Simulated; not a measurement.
# Si_Ga (+1) in a 54-atom cell of GaN (F-43m)

How does the lattice of GaN (F-43m) respond to Si_Ga at charge +1, and which states lie at the filling edge? The model is a cell of 54 host atoms with 1 Ga taken out and 1 Si put in.

Calculated with an electronic-structure code; plane-wave PAW DFT, r2SCAN; relaxation of all atoms of a supercell at fixed charge in a uniform background; PAW set soft_1.

### 1. The starting structure

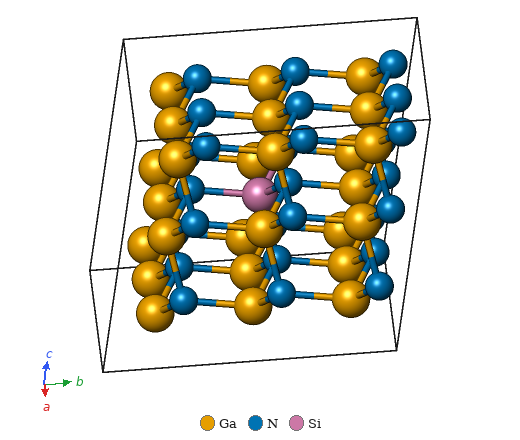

The starting structure, seen slightly off an axis (gallium orange, nitrogen blue, silicon pink).

The cell holds 54 atoms: 26 Ga, 27 N and 1 Si. Cell: a = 9.542 Å, b = 9.542 Å, c = 9.542 Å, α = 60.0°, β = 60.0°, γ = 60.0°. It derives from GaN (space group F-43m). Nearest the centre at fractional (0.333, 0.667, 0.667): Si35 at 0.00 Å, N30 at 1.95 Å, N18 at 1.95 Å, N34 at 1.95 Å, N36 at 1.95 Å, Ga33 at 3.18 Å, Ga51 at 3.18 Å, Ga29 at 3.18 Å. The cell carries charge +1.

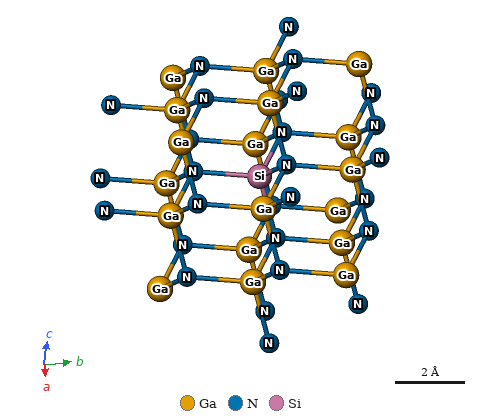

The atoms within 5 Å of the centre.

As a file:

```xyz
54
Lattice="0.0000 6.7473 6.7473 6.7473 0.0000 6.7473 6.7473 6.7473 0.0000" Properties=species:S:1:pos:R:3 pbc="T T T"
Ga    0.0000    0.0000    0.0000
N     1.1245    1.1245    1.1245
Ga    2.2491    2.2491    0.0000
N     3.3736    3.3736    1.1245
Ga    4.4982    4.4982    0.0000
N     5.6227    5.6227    1.1245
Ga    2.2491    0.0000    2.2491
N     3.3736    1.1245    3.3736
Ga    4.4982    2.2491    2.2491
N     5.6227    3.3736    3.3736
Ga    6.7473    4.4982    2.2491
N     7.8718    5.6227    3.3736
Ga    4.4982    0.0000    4.4982
N     5.6227    1.1245    5.6227
Ga    6.7473    2.2491    4.4982
N     7.8718    3.3736    5.6227
Ga    8.9964    4.4982    4.4982
N    10.1209    5.6227    5.6227
Ga    0.0000    2.2491    2.2491
N     1.1245    3.3736    3.3736
Ga    2.2491    4.4982    2.2491
N     3.3736    5.6227    3.3736
Ga    4.4982    6.7473    2.2491
N     5.6227    7.8718    3.3736
Ga    2.2491    2.2491    4.4982
N     3.3736    3.3736    5.6227
Ga    4.4982    4.4982    4.4982
N     5.6227    5.6227    5.6227
Ga    6.7473    6.7473    4.4982
N     7.8718    7.8718    5.6227
Ga    4.4982    2.2491    6.7473
N     5.6227    3.3736    7.8718
Ga    6.7473    4.4982    6.7473
N     7.8718    5.6227    7.8718
Si    8.9964    6.7473    6.7473
N    10.1209    7.8718    7.8718
Ga    0.0000    4.4982    4.4982
N     1.1245    5.6227    5.6227
Ga    2.2491    6.7473    4.4982
N     3.3736    7.8718    5.6227
Ga    4.4982    8.9964    4.4982
N     5.6227   10.1209    5.6227
Ga    2.2491    4.4982    6.7473
N     3.3736    5.6227    7.8718
Ga    4.4982    6.7473    6.7473
N     5.6227    7.8718    7.8718
Ga    6.7473    8.9964    6.7473
N     7.8718   10.1209    7.8718
Ga    4.4982    4.4982    8.9964
N     5.6227    5.6227   10.1209
Ga    6.7473    6.7473    8.9964
N     7.8718    7.8718   10.1209
Ga    8.9964    8.9964    8.9964
N    10.1209   10.1209   10.1209
```

The host's dielectric constants go in as inputs: 6.00 for the electrons alone, 10.56 with the ions, computed on the host (DFPT, PBEsol, on the r2SCAN cell), and a cell off the functional's own equilibrium shifts the ionic part.

The cell's shortest repeat is 9.5 Å.

### 2. Geometry, r2SCAN

Random displacements of about 0.05 Å break the site symmetry at the start, so that the relaxation can reach a distorted minimum if there is one. Forces are taken on a 2×2×2 shifted mesh. The cell holds 1 electron fewer than the neutral one, with a uniform background that keeps it neutral on the whole.

Contents of qp1.relax/input.yaml:

```yaml
crystal:
  lattice:
    - [0.0, 2.24909694, 2.24909694]
    - [2.24909694, 0.0, 2.24909694]
    - [2.24909694, 2.24909694, 0.0]
  atoms:
    - { symbol: Ga, position: [0.0, 0.0, 0.0] }
    - { symbol: "N", position: [0.25, 0.25, 0.25] }
  supercell: [3, 3, 3]
  defects: [{ substitution: { at: 34, symbol: Si } }]
total_charge: 1
basis:
  ecutwfc: 500
  xc_grid: 2
hamiltonian:
  xc: r2scan
  pseudopotentials: { kind: paw, paw: { folder: soft_1 } }
kpoints:
  mp_grid: { grid: [2, 2, 2], shift: [0.5, 0.5, 0.5] }
scf:
  occupations: { method: fixed }
  max_iter: 60
output:
  forces: true
  charged_corrections:
    epsilon: 6.0
    static_epsilon: 10.56
    defect_position: [0.333333, 0.666667, 0.666667]
relax:
  f_tol: 0.02
  max_steps: 60
  random_displacement: { amplitude: 0.05, seed: 5163 }
checkpoint:
  write: "../qp1.relax.run"
  compress: false
  write_wavefunctions: false
  write_every: 100000
```

Started as:

```console
> dft run input.yaml --threads 8 --pin off --max-ram 18841MiB --backend cpu --events-out ev --progress --plain --runs-dir out
```

Numbers of over 12 decimals in the logs are rounded to 6 here.

Log:

```text
[... repeated set-up lines and file paths are left out, and long positions are rounded to six places ...]
Engine: dft, aarch64-unknown-linux-gnu
Pseudopotentials: kind: paw
Pseudopotential: Ga, paw, valence charge 13, recommended cutoff 500 eV (meta_gga), soft_1/Ga.paw
Pseudopotential: N, paw, valence charge 5, recommended cutoff 500 eV (meta_gga), soft_1/N.paw
Pseudopotential: Si, paw, valence charge 4, recommended cutoff 500 eV (meta_gga), soft_1/Si.paw
Functional definition: r2SCAN
  parameter k0 = 0.174
  parameter k1 = 0.065
  parameter a1 = 4.9479
  exchange = r2scan_x(k0 = k0, k1 = k1, a1 = a1)
  correlation = r2scan_c
Crystal: 54 atoms, lattice volume = 614.353 Å³
Basis set: ecut = 500 eV, 15593 PW (Γ), exchange–correlation on 144×144×144 points (8 copies of the dense FFT grid, shifted against one another)
Bands: 292, of which v1, the nominal top of the filled ones, is band 238 counted from 1 (237 counted from 0)
Symmetry: 1 space group operations
k-points: 4 of 8 (time reversal used)
Non-local potential: Ga, projectors of the file, l = 0: 2, l = 1: 2, l = 2: 3, l = 3: 1
Non-local potential: N, projectors of the file, l = 0: 2, l = 1: 2, l = 2: 1
Non-local potential: Si, projectors of the file, l = 0: 2, l = 1: 2, l = 2: 1
PAW form: soft (Blöchl's): semilocal exchange-correlation on the pseudo side does not see the compensation charge
PAW frozen core: Ga, regenerated for the run's functional (the file was generated under x = pbe(κ = 0.804, μ = 0.219515), c = pbe(β = 0.066725))
PAW frozen core: N, regenerated for the run's functional (the file was generated under x = pbe(κ = 0.804, μ = 0.219515), c = pbe(β = 0.066725))
PAW frozen core: Si, regenerated for the run's functional (the file was generated under x = pbe(κ = 0.804, μ = 0.219515), c = pbe(β = 0.066725))
PAW one-centre angular grid: Ga, 590 points (default); XC on 160 Gauss nodes
PAW one-centre angular grid: N, 302 points (default); XC on 160 Gauss nodes
PAW one-centre angular grid: Si, 302 points (default); XC on 160 Gauss nodes
Initial density: superposition of atomic densities (chi_scale 0.1, normalization cell, long waves kept (reshape's long-wave potential 0.10 eV rms))
Initial wavefunctions: pseudopotential atomic-orbital guess
Functional: x = r2scan, c = r2scan; τ floored in thin density (d = 2e-4 eV/Å³)
SCF iter   1: F=—  HF=-109637.578176 eV  |F-HF|=—  |Δ(HF+E_count)|=         —  Δρ=1.22e-1  dr2=7.50e1  dr2_τ=7.70e0  ethr=3.10e-3  ⟨swp⟩=4.0  Hψ=3228  notcnv=0  defer=194
preconditioner: auto → Resta (q_TF=auto, 2.615 Å⁻¹)  ε∞=4.3  [insulator: Δε(μ)=3.406 eV  Ē_g=17.960 eV  n_scr=168 (ndim 8)  ℏωp=32.7 eV  f_vac=0.000  ε∞_Penn≈4.3]
SCF iter   2: F=—  HF=-109620.644850 eV  |F-HF|=—  |Δ(HF+E_count)|=    1.69e1  Δρ=5.34e-2  dr2=1.05e1  dr2_τ=1.05e0  ethr=3.10e-3  ⟨swp⟩=3.0  Hψ=2260  notcnv=0  defer=205
SCF iter   3: F=—  HF=-109621.055172 eV  |F-HF|=—  |Δ(HF+E_count)|=   4.10e-1  Δρ=1.84e-2  dr2=1.65e0  dr2_τ=1.10e-1  ethr=2.21e-3  ⟨swp⟩=2.8  Hψ=1312  notcnv=0  defer=203
SCF iter   4: F=—  HF=-109620.935888 eV  |F-HF|=—  |Δ(HF+E_count)|=   1.19e-1  Δρ=4.27e-3  dr2=6.59e-2  dr2_τ=3.19e-3  ethr=3.47e-4  ⟨swp⟩=3.2  Hψ=2160  notcnv=0  defer=208
SCF iter   5: F=—  HF=-109620.979239 eV  |F-HF|=—  |Δ(HF+E_count)|=   4.34e-2  Δρ=1.53e-3  dr2=1.50e-2  dr2_τ=1.92e-3  ethr=1.39e-5  ⟨swp⟩=3.0  Hψ=2014  notcnv=0  defer=208
SCF iter   6: F=—  HF=-109620.974880 eV  |F-HF|=—  |Δ(HF+E_count)|=   4.36e-3  Δρ=3.56e-4  dr2=8.58e-4  dr2_τ=5.12e-5  ethr=3.16e-6  ⟨swp⟩=2.0  Hψ=1935  notcnv=0  defer=208
SCF iter   7: F=—  HF=-109620.975060 eV  |F-HF|=—  |Δ(HF+E_count)|=   1.80e-4  Δρ=1.26e-4  dr2=7.41e-5  dr2_τ=6.50e-6  ethr=1.80e-7  ⟨swp⟩=2.0  Hψ=2071  notcnv=0  defer=208
SCF iter   8: F=—  HF=-109620.975089 eV  |F-HF|=—  |Δ(HF+E_count)|=   2.85e-5  Δρ=5.22e-5  dr2=1.26e-5  dr2_τ=1.15e-6  ethr=2.10e-9  ⟨swp⟩=4.0  Hψ=4040  notcnv=0
SCF iter   9: F=-109620.975091 eV  HF=-109620.975091 eV  |F-HF|=4.68e-7  |Δ(HF+E_count)|=   2.82e-6  Δρ=1.63e-5  dr2=1.70e-6  dr2_τ=1.17e-7  ethr=2.10e-9  ⟨swp⟩=4.0  Hψ=3665  notcnv=0
SCF 1 converged in 9 iterations: F = -109620.975091 eV  dr2 = 1.70e-6
  greatest PAW one-centre occupation: 0.994 electrons in one spin orbital (limit 2), on the Ga atom at site 24 (counted from 0), in its partial waves of l = 2
relax step   1: F+E_penalty+E_count = -109620.97509089 eV  Δ(F+E_penalty+E_count) = +0.000e0 eV  max|allowed force component| = 2.901e0 eV/Å  Δτ_max = 0.0000 Å  (9 SCF iters, dr2 threshold 1.00e-5 eV, accepted)
[... the SCF cycles and remarks between the steps are left out from here to the last step ...]
relax step   2: F+E_penalty+E_count = -109622.61599975 eV  Δ(F+E_penalty+E_count) = -1.641e0 eV  max|allowed force component| = 1.702e0 eV/Å  Δτ_max = 0.0831 Å  (6 SCF iters, dr2 threshold 1.00e-4 eV, accepted)
relax step   3: F+E_penalty+E_count = -109623.23913121 eV  Δ(F+E_penalty+E_count) = -6.231e-1 eV  max|allowed force component| = 1.090e-1 eV/Å  Δτ_max = 0.0753 Å  (6 SCF iters, dr2 threshold 1.00e-4 eV, accepted)
relax step   4: F+E_penalty+E_count = -109623.24446701 eV  Δ(F+E_penalty+E_count) = -5.336e-3 eV  max|allowed force component| = 2.313e-2 eV/Å  Δτ_max = 0.0105 Å  (6 SCF iters, dr2 threshold 7.42e-7 eV, accepted)
SCF iter   1: F=—  HF=-109623.244666 eV  |F-HF|=—  |Δ(HF+E_count)|=         —  Δρ=2.52e-4  dr2=1.79e-4  dr2_τ=3.24e-4  ethr=3.72e-7  ⟨swp⟩=2.0  Hψ=2264  notcnv=0  defer=208
SCF iter   2: F=—  HF=-109623.244763 eV  |F-HF|=—  |Δ(HF+E_count)|=   9.74e-5  Δρ=1.27e-4  dr2=4.28e-5  dr2_τ=5.44e-7  ethr=3.77e-8  ⟨swp⟩=2.0  Hψ=2141  notcnv=0  defer=193
SCF iter   3: F=—  HF=-109623.244712 eV  |F-HF|=—  |Δ(HF+E_count)|=   5.09e-5  Δρ=1.80e-5  dr2=2.80e-6  dr2_τ=1.79e-7  ethr=8.99e-9  ⟨swp⟩=2.0  Hψ=1927  notcnv=0  defer=193
SCF iter   4: F=—  HF=-109623.244712 eV  |F-HF|=—  |Δ(HF+E_count)|=   1.09e-7  Δρ=1.03e-5  dr2=5.87e-7  dr2_τ=7.44e-8  ethr=5.89e-10  ⟨swp⟩=2.0  Hψ=1927  notcnv=0  defer=193
SCF iter   5: F=—  HF=-109623.244712 eV  |F-HF|=—  |Δ(HF+E_count)|=   6.19e-8  Δρ=3.74e-6  dr2=1.03e-7  dr2_τ=2.98e-9  ethr=1.23e-10  ⟨swp⟩=2.0  Hψ=1927  notcnv=0  defer=193
SCF iter   6: F=-109623.244712 eV  HF=-109623.244712 eV  |F-HF|=2.19e-8  |Δ(HF+E_count)|=   6.88e-9  Δρ=1.71e-6  dr2=1.78e-8  dr2_τ=2.69e-9  ethr=2.10e-11  ⟨swp⟩=4.0  Hψ=3108  notcnv=0
SCF 5 converged in 6 iterations: F = -109623.244712 eV  dr2 = 1.78e-8
relax step   5: F+E_penalty+E_count = -109623.24471234 eV  Δ(F+E_penalty+E_count) = -2.453e-4 eV  max|allowed force component| = 2.065e-3 eV/Å  Δτ_max = 0.0021 Å  (6 SCF iters, accepted)
NSCF: frozen V_eff on 4 k-points
the band table was solved once a step of the walk had ended and its energy, with any forces and stress, was formed, with the checks that follow a solve (4562 applications of the Hamiltonian). They found nothing against the state; [...]
iter 1 solved again at ethr=3.74e-12 eV; its pass at ethr=3.10e-3 eV (dr2=1.78e-8 eV) is discarded
SCF iter   1: F=—  HF=-109623.244712 eV  |F-HF|=—  |Δ(HF+E_count)|=         —  Δρ=1.71e-6  dr2=1.78e-8  dr2_τ=2.69e-9  ethr=3.74e-12  ⟨swp⟩=2.0  Hψ=4160  notcnv=0
SCF iter   2: F=-109623.244712 eV  HF=-109623.244712 eV  |F-HF|=4.51e-10  |Δ(HF+E_count)|=   5.94e-9  Δρ=5.25e-7  dr2=2.05e-9  dr2_τ=4.09e-10  ethr=3.74e-12  ⟨swp⟩=3.0  Hψ=3088  notcnv=0
SCF 6 converged in 2 iterations: F = -109623.244712 eV  dr2 = 2.05e-9
NSCF: frozen V_eff on 4 k-points
the band table was solved once a step of the walk had ended and its energy, with any forces and stress, was formed, with the checks that follow a solve (3585 applications of the Hamiltonian). They found nothing against the state; [...]
SCF converged after 2 iterations
Free energy (F): -109623.244712 eV
Harris-Foulkes:  -109623.244712 eV  (|F-HF|=4.51e-10)
Internal energy: -109623.244712 eV  (E = F + TS)
E sigma→0 (E₀):  -109623.244712 eV
Fermi energy:    9.260107 eV
--- Per-component energies (eV) ---
  E_band       = -409.544760
  E_kinetic    = 6407.160799
  E_local      = -37542.204215  (includes V_loc(G=0)·N_el)
  E_nonlocal   = -1326.653605
  E_hartree    = 23692.531949
  E_xc         = -3112.702396
  E_vxc        = -3759.265206  (∫ρ·V_xc dr)
  E_paw        = -56324.532294  (= ΣΔE_a)
  E_vpaw       = -11778.316866  (= ΣTr[D̂ρ^β])
  E_aug_tail   = 0.000497  (compensation charges beyond the density's cutoff)
  E_vtau       = 204.670572  (kinetic-family band-sum trace: ∫τ·v_τ [+ j·A + Jᵃ·Aᵃ] dr)
  E_ewald      = -41398.991066
  E_core_change = -17.854382  (= ΣΔE_core)
  E_smearing   = -0.000000  (= −TS)
  E_closure    = -0.000000  (closes the sum)
  E_deformation_potential = 18.004581  (in the stress; not in F)
  Σ components = -109623.244712   (vs F -109623.244712, Δ=0.00e0)
--- Forces (eV/Å), atoms counted from 1 ---
  atom   1  Ga    -0.00001554    -0.00009426     0.00007418
  atom   2  N      0.00007391    -0.00007106    -0.00004475
  [... 14 atoms left out ...]
  atom  17  Ga    -0.00006193    -0.00020822    -0.00012833
  atom  18  N     -0.00103027    -0.00139198     0.00023195
  [... 6 atoms left out ...]
  atom  25  Ga     0.00007279     0.00014560    -0.00024546
  [... 3 atoms left out ...]
  atom  29  Ga    -0.00019671    -0.00009757    -0.00010267
  atom  30  N     -0.00064833    -0.00058349     0.00044843
  [... 2 atoms left out ...]
  atom  33  Ga    -0.00052498    -0.00048774     0.00007726
  atom  34  N      0.00092730     0.00052554    -0.00200789
  atom  35  Si     0.00056835     0.00067834    -0.00085065
  atom  36  N      0.00048883     0.00116866     0.00156939
  [... 10 atoms left out ...]
  atom  47  Ga    -0.00014139    -0.00012243     0.00016902
  [... 7 atoms left out ...]
  max |Σ_I F_I| component: 2.94e-3 eV/Å
--- Charged-cell corrections in eV (Makov–Payne, q = +1.000 e, ε = 10.560) ---
  F (periodic)     = -109623.244712  (uncorrected; the corrections below are reported, never added to it)
  E_corr1          = +0.231646  (monopole, q²α_M/2εL)
  F Makov-Payne    = -109623.013066  (F + E_corr1; no measured alignment; for a localised charge, not one spread in a band: unchecked)
  no potential alignment in this run, which stands beside a crystal: run the host's input off dft write-host-input, and read the two finished runs by dft place-levels (neither reads a slab, a wire or a sheet, whose cell leaves a vacuum)
--- Band table (eV) ---
  k-point 0: bands = ["-7.5788", "-7.0286", "-6.7451", "-6.6127", [... 284 left out ...] "18.5866", "18.8628", "18.9787", "19.7957"]
  k-point 1: bands = ["-7.5065", "-7.0132", "-6.8540", "-6.7276", [... 284 left out ...] "18.4252", "18.5362", "19.0156", "19.1672"]
  [... further k-points left out ...]
--- Relaxed structure (5 steps of the walk, 5 accepted, 0 SCFs on fresh bases) ---
  F+E_penalty+E_count = -109623.24471234 eV   max|allowed force component| = 2.065e-3 eV/Å
  atoms:
    - { symbol: Ga, position: [-0.000490, 0.000187, 0.000871] }
    - { symbol: N, position: [0.083324, 0.082999, 0.083682] }
    [... 14 atoms left out ...]
    - { symbol: Ga, position: [0.001808, 0.664920, 0.665607] }
    - { symbol: N, position: [0.103460, 0.742952, 0.743644] }
    [... 6 atoms left out ...]
    - { symbol: Ga, position: [0.332001, 0.334739, 0.001338] }
    [... 3 atoms left out ...]
    - { symbol: Ga, position: [0.331999, 0.334729, 0.665604] }
    - { symbol: N, position: [0.410031, 0.436379, 0.743639] }
    [... 2 atoms left out ...]
    - { symbol: Ga, position: [0.331998, 0.664918, 0.335417] }
    - { symbol: N, position: [0.410045, 0.742961, 0.437043] }
    - { symbol: Si, position: [0.333380, 0.666299, 0.666966] }
    - { symbol: N, position: [0.410004, 0.742932, 0.743614] }
    [... 10 atoms left out ...]
    - { symbol: Ga, position: [0.667735, 0.334740, 0.665606] }
    [... 7 atoms left out ...]
```

Run time: 2.1 min. Hardware: 8 threads of Arm Neoverse V2, shared host; peak memory 4.7 GiB.

Step by step:

| step | energy less that of the first step (eV) | largest force component (eV/Å) |
| --- | --- | --- |
| 1 | 0.0000 | 2.9012 |
| 2 | -1.6409 | 1.7020 |
| 3 | -2.2640 | 0.1090 |
| 4 | -2.2694 | 0.0231 |
| 5 | -2.2696 | 0.0021 |

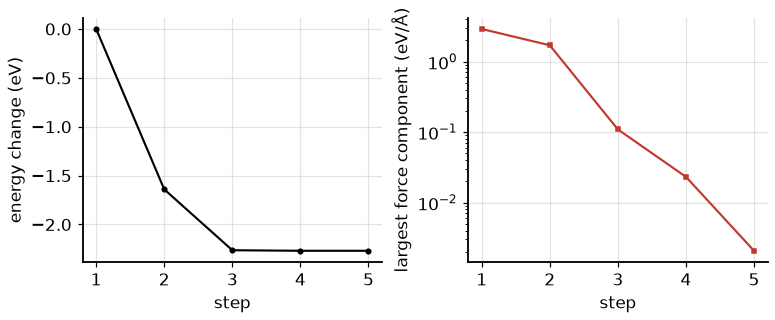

Energy and largest force along the relaxation.

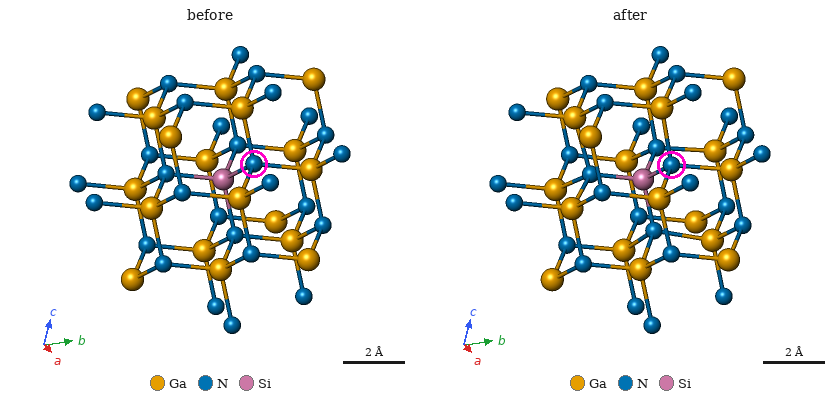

Before and after: the atoms that start within 5 Å of the centre. N36, which moves most, is ringed if it is among them.

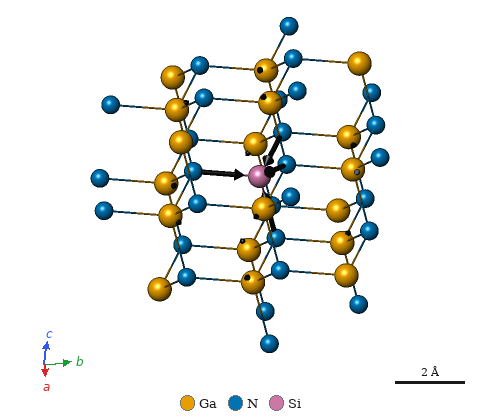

Displacements in the relaxation from the typed sites near the centre, exaggerated, the mean shift taken out; the longest in the cell stands for 0.16 Å.

The atoms that moved most (Å, from the sites as typed, ahead of the random displacement, the mean shift of all atoms taken out):

| atom | dx | dy | dz | length |
| --- | --- | --- | --- | --- |
| N36 | -0.091 | -0.091 | -0.091 | 0.157 |
| N18 | -0.090 | 0.090 | 0.090 | 0.156 |
| N30 | 0.090 | -0.090 | 0.090 | 0.156 |
| N34 | 0.090 | 0.090 | -0.090 | 0.156 |
| Ga51 | 0.003 | 0.019 | -0.003 | 0.019 |
| Ga21 | 0.019 | 0.003 | -0.003 | 0.019 |
| Ga13 | -0.003 | 0.019 | 0.003 | 0.019 |
| Ga47 | 0.003 | -0.003 | 0.019 | 0.019 |

The largest force component ends at 0.0021 eV/Å, within the tolerance of 0.02 eV/Å. The energy fell by 2.27 eV, counted from the randomly displaced start.

Neighbours of Si35 at the end:

```
atom  distance (Å)
 N36         1.791
 N18         1.791
 N30         1.791
 N34         1.791
Ga33         3.177
Ga17         3.177
Ga29         3.177
Ga21         3.177
Ga51         3.177
Ga47         3.177
 Ga5         3.177
Ga13         3.177
Ga25         3.177
Ga53         3.177
Ga23         3.177
Ga31         3.177
```

### 3. Results

```yaml
charge: +1
total_moment: none, the run has no spin polarisation
energy_gained_in_the_first_finished_relaxation_of_this_state_as_set_up: 2.27 eV, from the randomly displaced start
largest_displacement_from_the_ideal_sites: 0.16 Å
neighbours_of_si35: N 1.79, N 1.79, N 1.79, N 1.79, Ga 3.18, Ga 3.18, Ga 3.18, Ga 3.18, Ga 3.18, Ga 3.18, Ga 3.18, Ga 3.18, Ga 3.18, Ga 3.18 Å
move_of_si35_off_its_site: 0.00 Å
```

In words: At charge +1 the cell relaxes by 2.27 eV from its start (a figure that depends in part on that start) in its first finished relaxation; after the last one (r2SCAN) atoms stand up to 0.16 Å from the ideal sites. The energy fell by 2.270 eV from the randomly displaced start; against the sites as typed, N36 ends farthest off, by 0.16 Å, once the mean shift is taken out. The character of the states at the filling edge was not obtained, because no run with that analysis finished for this charge. Keep in mind: r2SCAN makes the gap too small and tends to spread out bound carriers.

[Logs are printed without paths, hosts, clocks, repeated set-up lines and the standing remarks that a program may print on its own settings, such as how far it seeks lower states.]

[Hosts, paths, dates, database ids (printed as entryN), source tags and the programs' standing remarks are cut or masked in the printed files.]

[A defect's name tells the site on which it was built; relaxed atoms can leave that site.]

[For some hosts the program warned that the k-mesh of the response run may be too coarse for force constants and the static dielectric constant; such warnings are not shown here.]
